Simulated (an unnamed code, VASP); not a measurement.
**Pt (Pt(110)): VASP beside the unnamed code**

Wanted: the spread between two codes on one cell, functional and k mesh. Valence electrons are named where the data sets of a main pair hold unlike numbers.

Calculated with the unnamed code; plane waves, with VASP 6.6.1 beside it; band structure at LDA.

**1. The structure**

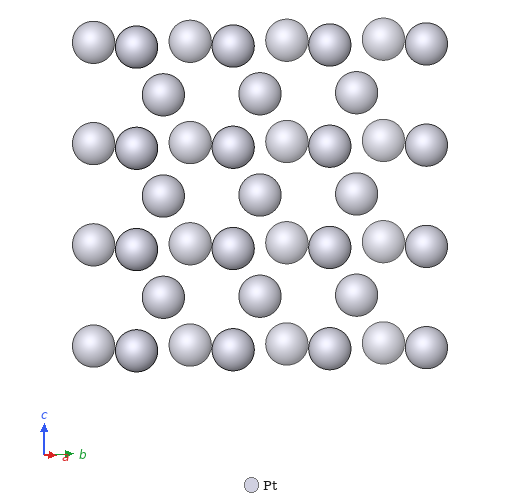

Start, viewed from the side, with the c axis up; platinum light grey. 1×3×1 cells are drawn. Some periodic images of atoms are drawn too.

The cell holds 7 atoms: 7 Pt. Cell: a = 3.920 Å, b = 2.772 Å, c = 26.316 Å, α = 90.0°, β = 90.0°, γ = 90.0°. Vacuum lies along c.

Structure file:

```xyz
7
Lattice="3.9200 0.0000 0.0000 0.0000 2.7719 0.0000 0.0000 0.0000 26.3156" Properties=species:S:1:pos:R:3
Pt    0.0000    0.0000    9.0000
Pt    1.9600    1.3859   10.3859
Pt    0.0000    0.0000   11.7719
Pt    1.9600    1.3859   13.1578
Pt    0.0000    0.0000   14.5437
Pt    1.9600    1.3859   15.9296
Pt    0.0000    0.0000   17.3156
```

**2. VASP: band structure, LDA**

A single point gives forces, pressure and levels at one fixed geometry, so differences don't come from the geometry; what else differs is listed under the comparison.

Lines of VASP's logs that name or quote its potential files are left out.

Contents of INCAR:

```
SYSTEM = Pt
PREC = Normal
ENCUT = 300
EDIFF = 1E-06
NELM = 120
ISMEAR = -1
SIGMA = 0.1
LREAL = .FALSE.
ALGO = Fast
GGA = CA
NBANDS = 54
LORBIT = 11
LWAVE = .FALSE.
LCHARG = .TRUE.
IDIPOL = 3
LDIPOL = .TRUE.
DIPOL = 0.5 0.5 0.5
LVHAR = .TRUE.
LVACPOTAV = .TRUE.
LELF = .TRUE.
NEDOS = 1500
```

Contents of POSCAR:

```
Pt
1.0
    3.9200000000      0.0000000000      0.0000000000
    0.0000000000      2.7718585823      0.0000000000
    0.0000000000      0.0000000000     26.3155757468
Pt
7
Direct
    0.0000000000      0.0000000000      0.3420027776
    0.5000000000      0.5000000000      0.3946685184
    0.0000000000      0.0000000000      0.4473342592
    0.5000000000      0.5000000000      0.5000000000
    0.0000000000      0.0000000000      0.5526657408
    0.5000000000      0.5000000000      0.6053314816
    0.0000000000      0.0000000000      0.6579972224
```

Contents of KPOINTS:

```
Automatic mesh
0
Gamma
11 15 1
0 0 0
```

Contents of KPOINTS_OPT:

```
Line mode
14
Line-mode
Reciprocal
  0.00000000   0.00000000   0.00000000 GAMMA
 -0.50000000   0.00000000   0.00000000 X

 -0.50000000   0.00000000   0.00000000 X
 -0.50000000  -0.50000000   0.00000000 S

 -0.50000000  -0.50000000   0.00000000 S
  0.00000000  -0.50000000   0.00000000 Y

  0.00000000  -0.50000000   0.00000000 Y
  0.00000000   0.00000000   0.00000000 GAMMA

  0.00000000   0.00000000   0.00000000 GAMMA
 -0.50000000  -0.50000000   0.00000000 S
```

PAW data sets: Pt (LDA family, release 64).

On the command line:

```
$ mpirun -np 2 vasp_std
```

Numbers of over 12 decimals in the logs are rounded to 6 here.

The log of the run:

```text
[banner, memory and clock lines left out]
running    2 mpi-ranks, on    1 nodes
 distrk:  each k-point on    2 cores,    1 groups
 distr:  one band on    1 cores,    2 groups

 POSCAR found type information on POSCAR Pt
 POSCAR found :  1 types and       7 ions
 LDA part: xc-table for (Slater(with rela. corr.)+CA(PZ))
 , standard interpolation
 POSCAR, INCAR and KPOINTS ok, starting setup
 FFT: planning ... GRIDC
 FFT: planning ... GRID_SOFT
 FFT: planning ... GRID
 WAVECAR not read
 entering main loop
       N       E                     dE             d eps       ncg     rms          rms(c)
DAV:   1     0.324754849501E+03    0.32475E+03   -0.23161E+04  5288   0.717E+02
DAV:   2    -0.360914288962E+02   -0.36085E+03   -0.33359E+03  6318   0.199E+02
DAV:   3    -0.519517953919E+02   -0.15860E+02   -0.15242E+02  5958   0.406E+01
DAV:   4    -0.522129377288E+02   -0.26114E+00   -0.26082E+00  6188   0.553E+00
DAV:   5    -0.522185257040E+02   -0.55880E-02   -0.55872E-02  6040   0.791E-01    0.300E+01
RMM:   6    -0.527074144919E+02   -0.48889E+00   -0.71917E+00  5777   0.107E+01    0.272E+01
RMM:   7    -0.561794718047E+02   -0.34721E+01   -0.87689E+00  6189   0.956E+00    0.222E+01
RMM:   8    -0.534138421516E+02    0.27656E+01   -0.55347E+00  5536   0.817E+00    0.158E+01
RMM:   9    -0.495870830793E+02    0.38268E+01   -0.28104E+00  5348   0.594E+00    0.594E+00
RMM:  10    -0.493370667239E+02    0.25002E+00   -0.12435E+00  5526   0.368E+00    0.510E+00
RMM:  11    -0.491769401910E+02    0.16013E+00   -0.27802E-01  5597   0.188E+00    0.283E+00
RMM:  12    -0.491802817988E+02   -0.33416E-02   -0.86037E-02  5355   0.102E+00    0.212E+00
RMM:  13    -0.491380665377E+02    0.42215E-01   -0.23335E-02  5703   0.563E-01    0.589E-01
RMM:  14    -0.491356958673E+02    0.23707E-02   -0.52792E-03  5916   0.229E-01    0.511E-01
[...]
RMM:  19    -0.491335136119E+02   -0.69418E-04   -0.12219E-05  5756   0.962E-03    0.229E-02
RMM:  20    -0.491335607262E+02   -0.47114E-04   -0.65351E-06  5382   0.719E-03    0.932E-03
RMM:  21    -0.491335866618E+02   -0.25936E-04   -0.26483E-06  4988   0.527E-03    0.106E-02
RMM:  22    -0.491336009200E+02   -0.14258E-04   -0.14901E-06  4823   0.285E-03    0.414E-03
RMM:  23    -0.491336057724E+02   -0.48524E-05   -0.32114E-07  4232   0.149E-03    0.122E-03
RMM:  24    -0.491336084665E+02   -0.26942E-05   -0.13313E-07  3532   0.108E-03    0.185E-03
RMM:  25    -0.491336094884E+02   -0.10218E-05   -0.66573E-08  3492   0.993E-04    0.737E-04
RMM:  26    -0.491336099939E+02   -0.50552E-06   -0.21809E-08  2852   0.737E-04
|                                                                             |
|           W    W    AA    RRRRR   N    N  II  N    N   GGGG   !!!           |
|           W    W   A  A   R    R  NN   N  II  NN   N  G    G  !!!           |
|           W    W  A    A  R    R  N N  N  II  N N  N  G       !!!           |
|           W WW W  AAAAAA  RRRRR   N  N N  II  N  N N  G  GGG   !            |
|           WW  WW  A    A  R   R   N   NN  II  N   NN  G    G                |
|           W    W  A    A  R    R  N    N  II  N    N   GGGG   !!!           |
|                                                                             |
|     Did not find any points to average over, which means that no vacuum     |
|     field-free region was found. Please increase the size of  your cell     |
|     in the dimension of the dipole correction to obtain accurate            |
|     workfunction values.                                                    |
|                                                                             |

   1 F= -.49133610E+02 E0= -.48920848E+02  d E =-.425523E+00
 Start KPOINTS_OPT (optional k-point list driver)
k-point batch [1-48\70]
       N       E                     dE             ncg
DAV:   1     0.878612093108E+04   -0.64099E+05     5368
DAV:   2    -0.825117306918E+04   -0.17037E+05     6430
DAV:   3    -0.896893795755E+04   -0.71776E+03     5960
DAV:   4    -0.898104559379E+04   -0.12108E+02     6308
DAV:   5    -0.898130892146E+04   -0.26333E+00     6022
DAV:   6    -0.898131956931E+04   -0.10648E-01     6506
DAV:   7    -0.898131999280E+04   -0.42349E-03     5788
DAV:   8    -0.898132001349E+04   -0.20688E-04     5310
DAV:   9    -0.898132001444E+04   -0.95007E-06     3686
k-point batch [49-70\70]
       N       E                     dE             ncg
DAV:   1     0.590640318806E+05   -0.15514E+05     2424
DAV:   2     0.509664650961E+05   -0.80976E+04     2824
DAV:   3     0.506452919194E+05   -0.32117E+03     2722
DAV:   4     0.506400783424E+05   -0.52136E+01     2968
DAV:   5     0.506399759246E+05   -0.10242E+00     2762
DAV:   6     0.506399719707E+05   -0.39539E-02     3022
DAV:   7     0.506399718168E+05   -0.15381E-03     2652
DAV:   8     0.506399718098E+05   -0.70053E-05     2342
DAV:   9     0.506399718095E+05   -0.31028E-06     1560
```

Parts of OUTCAR (step 2):

```text
ion  position               nearest neighbor table
   1  0.000  0.000  0.342-   2 2.77   2 2.77   2 2.77   2 2.77   3 2.77
   2  0.500  0.500  0.395-   3 2.77   3 2.77   3 2.77   3 2.77   1 2.77   1 2.77   1 2.77   1 2.77
                             4 2.77
   3  0.000  0.000  0.447-   2 2.77   2 2.77   2 2.77   2 2.77   4 2.77   4 2.77   4 2.77   4 2.77
                             1 2.77   5 2.77
   4  0.500  0.500  0.500-   3 2.77   5 2.77   3 2.77   5 2.77   3 2.77   5 2.77   3 2.77   5 2.77
                             2 2.77   6 2.77
   5  0.000  0.000  0.553-   6 2.77   6 2.77   6 2.77   6 2.77   4 2.77   4 2.77   4 2.77   4 2.77
                             7 2.77   3 2.77
   6  0.500  0.500  0.605-   5 2.77   5 2.77   5 2.77   5 2.77   7 2.77   7 2.77   7 2.77   7 2.77
                             4 2.77
   7  0.000  0.000  0.658-   6 2.77   6 2.77   6 2.77   6 2.77   5 2.77

  LATTYP: Found a simple orthorhombic cell.
 ALAT       =     2.7718585823
 B/A-ratio  =     1.4142135623
 C/A-ratio  =     9.4938377863

 Subroutine GETGRP returns: Found  8 space group operations
 (whereof  8 operations were pure point group operations)

The static configuration has the point symmetry D_2h.

 Found     48 irreducible k-points:

   k-points           NKPTS =     48   k-points in BZ     NKDIM =     48   number of bands    NBANDS=     54

   dimension x,y,z NGX =    18 NGY =   12 NGZ =  112
   dimension x,y,z NGXF=    36 NGYF=   24 NGZF=  224

   ENCUT  =  300.0 eV  22.05 Ry    4.70 a.u.   5.54  3.91 37.16*2*pi/ulx,y,z

   NELECT =      70.0000    total number of electrons

 k-points in reciprocal lattice and weights: Automatic mesh
   0.00000000  0.00000000  0.00000000       0.006
   0.09090909  0.00000000  0.00000000       0.012
   0.18181818  0.00000000  0.00000000       0.012
   0.27272727  0.00000000  0.00000000       0.012
   0.36363636  0.00000000  0.00000000       0.012
   0.45454545  0.00000000  0.00000000       0.012
   0.00000000  0.06666667  0.00000000       0.012
   0.09090909  0.06666667  0.00000000       0.024
   0.18181818  0.06666667  0.00000000       0.024
[...]
0.36363636  0.46666667  0.00000000       0.024
   0.45454545  0.46666667  0.00000000       0.024

 dipolmoment           0.000000      0.000000     -0.000000 electrons x Angstroem

 average (electrostatic) potential at core
       1 -72.7810       2 -73.5353       3 -73.7331       4 -73.6015       5 -73.7331
       6 -73.5353       7 -72.7810

 E-fermi :   0.5187

 k-point     1 :       0.0000    0.0000    0.0000
  band No.  band energies     occupation
    ...
     32      -0.2024      1.99852
     33       0.0477      1.98216
     34       0.0489      1.98195
     35       0.4055      1.51249
     36       0.4756      1.21239
     37       0.7001      0.28037
     38       0.7002      0.28019
     39       0.9630      0.02326
     40       2.3590      0.00000
     41       3.6153      0.00000
    ...

 k-point     2 :       0.0909    0.0000    0.0000
  band No.  band energies     occupation
    ...
     32      -0.1787      1.99813
     33      -0.1043      1.99607
     34       0.2563      1.86479
     35       0.2815      1.82945
     36       0.4274      1.42752
     37       0.7023      0.27514
     38       0.7446      0.18932
     39       0.8899      0.04770
     40       2.3534      0.00000
     41       3.0583      0.00000
    ...

 k-point     3 :       0.1818    0.0000    0.0000
  band No.  band energies     occupation
    ...
     32      -0.2314      1.99890
     33      -0.1248      1.99680
     34      -0.0205      1.99094
     35       0.3796      1.60173
     36       0.4691      1.24328
     37       0.7126      0.25171
     38       0.7245      0.22655
     39       0.7838      0.13192
     40       1.8467      0.00000
     41       2.4370      0.00000
    ...

  Total       -8.7897377    -11.7569014     -6.0870984     -0.0000000      0.0000000      0.0000000
  in kB      -49.2511625    -65.8769443    -34.1075791     -0.0000000      0.0000000      0.0000000
  external PRESSURE =     -49.7452286 kB  Pullay stress =       0.0000000 kB

  energy-cutoff  :      300.00
  volume of cell :      285.94
      direct lattice vectors                 reciprocal lattice vectors
     3.920000000  0.000000000  0.000000000     0.255102041  0.000000000  0.000000000
     0.000000000  2.771858582  0.000000000     0.000000000  0.360768766  0.000000000
     0.000000000  0.000000000 26.315575747     0.000000000  0.000000000  0.038000309

 POSITION                                       TOTAL-FORCE (eV/Angst)
 -----------------------------------------------------------------------------------
      0.00000      0.00000      9.00000         0.000000     -0.000000      1.320334
      1.96000      1.38593     10.38593         0.000000     -0.000000     -0.961412
      0.00000      0.00000     11.77186        -0.000000      0.000000     -0.024401
      1.96000      1.38593     13.15779         0.000000     -0.000000      0.000000
      0.00000      0.00000     14.54372        -0.000000     -0.000000      0.024401
      1.96000      1.38593     15.92965         0.000000     -0.000000      0.961412
      0.00000      0.00000     17.31558         0.000000     -0.000000     -1.320334
 -----------------------------------------------------------------------------------
    total drift:                                0.000000      0.000000      0.000000

  FREE ENERGIE OF THE ION-ELECTRON SYSTEM (eV)
  ---------------------------------------------------
  free  energy   TOTEN  =       -49.1336099939 eV

  energy  without entropy=      -48.7080867423  energy(sigma->0) =      -48.92084837

 vacuum level on the upper side and lower side of the slab         6.135         6.135

 total charge
# of ion       s       p       d       tot
------------------------------------------
    1        0.609   0.356   8.057   9.022
    2        0.634   0.572   8.001   9.207
    3        0.640   0.612   8.023   9.275
    4        0.641   0.606   8.055   9.301
    5        0.640   0.612   8.023   9.275
    6        0.634   0.572   8.001   9.207
    7        0.609   0.356   8.057   9.022
--------------------------------------------------
tot          4.407   3.684  56.217  64.308

[... 3 further parts left out ...]
```

(Continued in part 2 of 2.)

[Lines on the potential files, build, host, timing and source positions are cut from VASP's logs without a mark.]

[Logs are printed without paths, hosts, clocks, repeated set-up lines and the standing remarks that a program may print on its own settings, such as how far it seeks lower states.]

[Hosts, paths, dates, database ids (printed as entryN), source tags and the programs' standing remarks are cut or masked in the printed files.]
